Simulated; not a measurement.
Consider C$_{2}$H$_{3}$BrLi (charge −1).

```xyz
7

C    -0.5512    0.6099   -1.6889
C    -0.1637    1.7567   -1.7606
Br    1.0391    3.2906    1.0916
Li    0.1740    1.0434    0.7768
H    -0.3373   -0.5867    1.0495
H    -0.8777   -0.4045   -1.5551
H     0.2018    2.7677   -1.7212
```

Geometry: PBE0-D3(BJ)/def2-SVPD.

Computed with isolated molecule in a Gaussian basis; Kohn-Sham density functional theory, functional PBE0.

Question: What will maps of the electron density and electron localisation function show?

Answer: C–C (1.21 Å): the density is about 2.8 e/Å³ at the midpoint; the ELF peaks at about 0.85 between the atoms; a short, multiple covalent bond.
Li–Br (2.43 Å): ρ at the midpoint is about 0.37 e/Å³; the ELF peaks at about 0.85 in the valence shell of Br, 1.2 Å from its nucleus, and falls to about 0.05 next to Li: a largely ionic contact.
C–H (1.07 Å): ρ is about 2.1 e/Å³ halfway; the ELF climbs to about 1 towards the hydrogen, as it does in any bond to H (a covalent bond by its length).
Li–H (1.73 Å): ρ at the midpoint is about 0.21 e/Å³; the ELF climbs to about 1 towards the hydrogen.

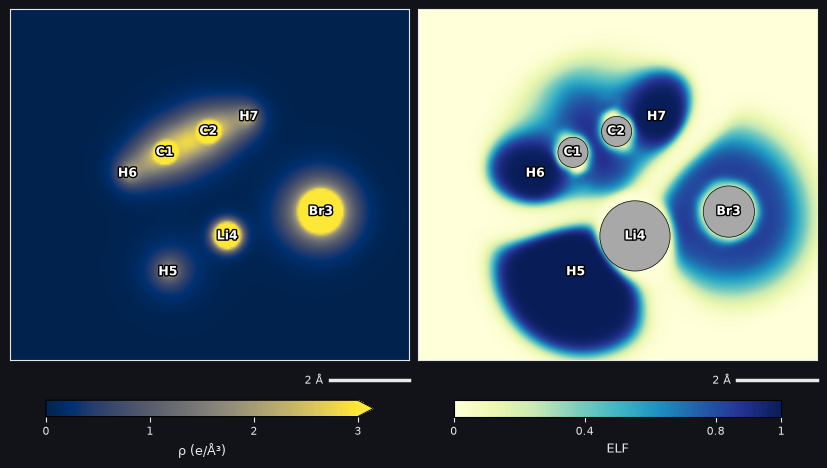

Computed electron density and electron localisation function on the molecular plane, in this order. Grey discs cover the atomic cores in the ELF map. 

Time and hardware: the run behind this (7 atoms in its input) took 4.2 s on 2 threads of Arm Neoverse V2. The command was `dft run input.yaml --threads 2 --pin off --max-ram 4350MiB --events-out events.jsonl --progress --plain --runs-dir runs`. The host was shared with other jobs. The program was a development build.
